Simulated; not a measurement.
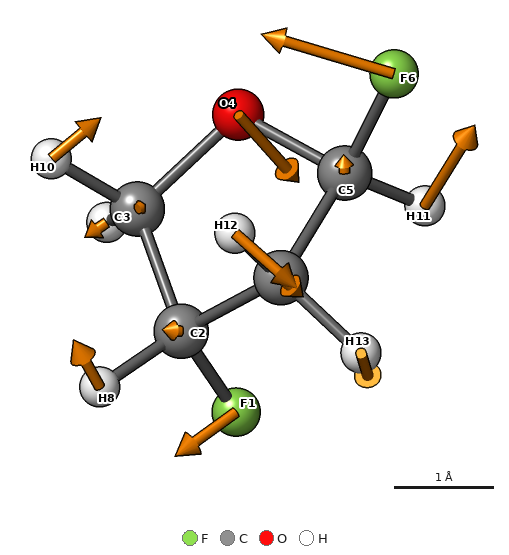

A relaxation of C₄H₆F₂O (coarse preliminary run). The starting structure is drawn; orange arrows show the displacements, magnified 2 times. The two geometries are superimposed by the best rigid fit.

Style: ball-and-stick. Shown at a tilt.

The start comes from a force field.

All numbers below come from an electronic-structure code, RKS PBE-D4/def2-SVP. Set-up: force threshold 0.03 eV/Å; at most 200 steps.

What happened in the run?

Answer. After 10 accepted moves (11 points after the start) the energy has fallen by 48.6 kJ/mol. Largest force component: 2.9 eV/Å at the start, 0.024 eV/Å at the end. The line search rejected the trial step at point 8 of the run, counted from 0. An F atom moves most after the best rigid fit: 0.71 Å. By element the largest moves are F 0.71 Å, H 0.63 Å, O 0.59 Å, C 0.18 Å. Near-neighbour distances that change, for instance: C–F 1.328 → 1.394 Å, C–O 1.439 → 1.389 Å, C–H 1.147 → 1.107 Å, C–H 1.070 → 1.106 Å. Bond angles that change, for instance: O–C–H 102.7° → 111.2°, C–C–H 108.0° → 112.9°, C–C–C 99.7° → 104.3°. The run took 19 s on 4 threads of Intel Xeon Platinum 8259CL @ 2.50GHz, on a shared host.
